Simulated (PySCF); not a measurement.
**Frequency calculation of B2H2F2**

- system: B2H2F2, SMILES BB(F)F
- method: HSE12/MINAO, RKS, dispersion D4 (PySCF 2.14.0)

The geometry was optimised with HSE12/MINAO symmetrised.

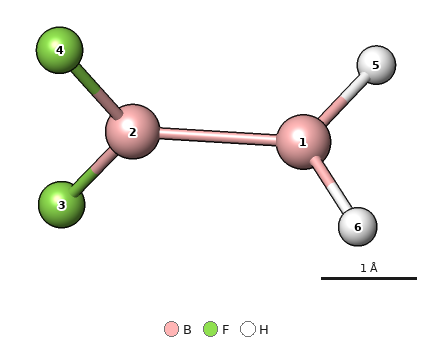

Figure 1. The structure (ball-and-stick view, seen at a tilt; atoms are numbered from 1 in the order of the input). Bond lengths as drawn: B–B 1.80 Å, B–F 1.44 Å and B–H 1.33 Å.

Input (run.py)
```python
import numpy
from pyscf import gto, dft, symm
from pyscf.hessian import thermo

mol = gto.M(
    atom='''
B       -0.836687       1.528281      -0.696617
B       -0.032593       0.060005      -0.025382
F        0.284363      -1.074247      -0.848923
F        0.330877      -0.049686       1.360374
H       -2.161729       1.619209      -0.715351
H       -0.111016       2.529818      -1.180821
''',
    max_memory=1860,
    basis='minao',
    spin=0,
    verbose=3,
)

ks = dft.RKS(mol)
ks.xc = 'hse12'
ks = ks.density_fit(auxbasis='def2-universal-jkfit')
ks.disp = 'd4'
ks.kernel()

e_final = ks.e_tot
print('Final energy', e_final)
hess = ks.Hessian().kernel()
modes = thermo.harmonic_analysis(mol, hess)
print('frequencies (1/cm)', numpy.round(modes['freq_wavenumber'], 1))
symm.geom.TOLERANCE = 1e-3  # for the symmetry number
th = thermo.thermo(ks, modes['freq_au'], 800, 101325)
thermo.dump_thermo(mol, th)
```

Run as:
```bash
OMP_NUM_THREADS=1 python run.py
```

Log
```
converged SCF energy = -250.23756083959
Final energy -250.23756083959003

WARN: DFTD4 does not support analytical Hessian, using finite difference.

WARN: Mole.unit (angstrom) is changed to Bohr

frequencies (1/cm) [ 162.3  197.6  341.4  384.3  635.7  676.   769.9  942.2 1182.4 1210.3
 2332.3 2467. ]
temperature 800.0000 [K]
pressure 101325.00 [Pa]
Rotational constants [GHz] 8.56542 7.02507 4.02217
Symmetry number 1
Zero-point energy (ZPE) 0.02575 [Eh]   67596.648 [J/mol]
                           tot       elec      trans        rot        vib
Entropy [J/mol/K]       389.796      0.000    180.660    115.653     93.482
Cv [J/mol/K]            101.710      0.000     12.472     12.472     76.766
Cp [J/mol/K]            110.024      0.000     20.786     12.472     76.766
Internal energy [J/mol]                      9977.352   9977.352 105424.713
Internal energy [Eh]   -250.18981  -250.23756
Enthalpy [J/mol]                            16628.920   9977.352 105424.713
Enthalpy [Eh]          -250.18727
Gibbs free energy [J/mol]                  -127899.337 -82544.822  30638.723
Gibbs free energy [Eh] -250.30605
```

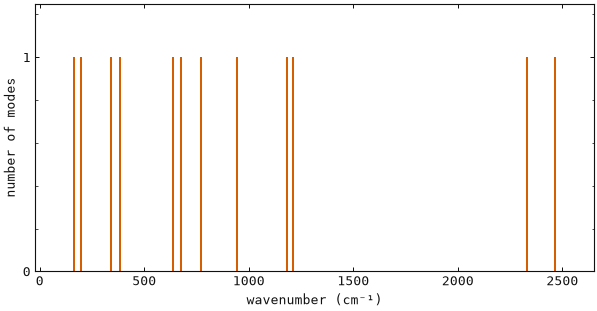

Figure 2. Harmonic vibrational wavenumbers from the force constants; neighbouring modes closer than 10 cm⁻¹ are counted in one stick. 12 modes from 162 to 2467 cm⁻¹, none imaginary.

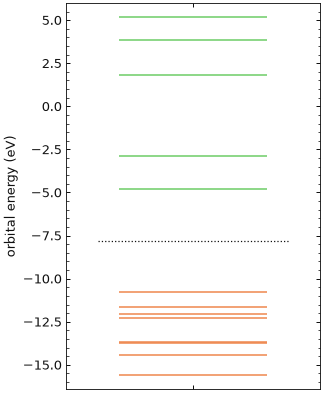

Figure 3. Orbital energies near the frontier; the dotted line parts filled from empty levels, and levels within 0.02 eV of each other stand side by side. Highest filled −10.76 eV, lowest empty −4.82 eV, 5.94 eV apart.

Key numbers

```json
{"quantity": "outcome", "value": "converged"}
{"quantity": "total energy", "value": "−250.237561 hartree"}
{"quantity": "dispersion energy", "value": "−0.001871 hartree"}
{"quantity": "basis functions", "value": "22"}
{"quantity": "HOMO", "value": "−10.76 eV"}
{"quantity": "LUMO", "value": "−4.82 eV"}
{"quantity": "zero-point energy", "value": "0.025746 hartree"}
{"quantity": "dipole moment", "value": "1.10 D"}
{"quantity": "wavenumbers, lowest and highest", "value": "162 and 2467 cm⁻¹"}
{"quantity": "hardware", "value": "1 thread of Intel Xeon @ 2.50GHz (Skylake/Cascade Lake), 189 GiB of memory available, shared host"}
{"quantity": "wall time", "value": "43 s"}
{"quantity": "peak memory", "value": "0.41 GiB"}
```
